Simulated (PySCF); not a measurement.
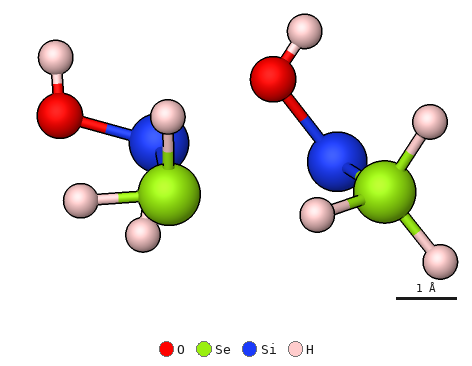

Two geometries of SiH4SeO, drawn at one scale. One is the start of a relaxation, the other its converged end. Style: ball-and-stick. Shown from a free direction.

Method: PySCF, RKS PBE-D4/def2-SVP, density fitting. 

Which one is relaxed?

The left one is the relaxed one. It is one of the separated reactants of a reaction. Over 62 geometry steps the energy falls by 488.4 kJ/mol. An H atom moves most after the best rigid fit: 2.33 Å. Largest moves by element: H 2.33 Å, Si 1.04 Å, Se 0.85 Å, O 0.74 Å. Among the contacts that change: H–Si 3.035 → 1.557 Å, H–Se 1.510 → 2.814 Å, Se–Si 2.284 → 2.750 Å, O–Si 1.817 → 1.720 Å. New bonds form, among them: H–Si (3.04 → 1.56 Å). Bonds break, among them: H–Se (1.51 → 2.81 Å). Among the angles between lasting bonds that change: H–Se–H 109.5° → 90.5°, Si–Se–H 110.8° → 92.1°, Si–Se–H 111.0° → 101.6°.

Run time: a run of the PySCF calculation behind this (7 atoms in its input) needed 7.9 min of wall time on 2 threads of virtual AMD Turin. The host was shared, so the time is rough.
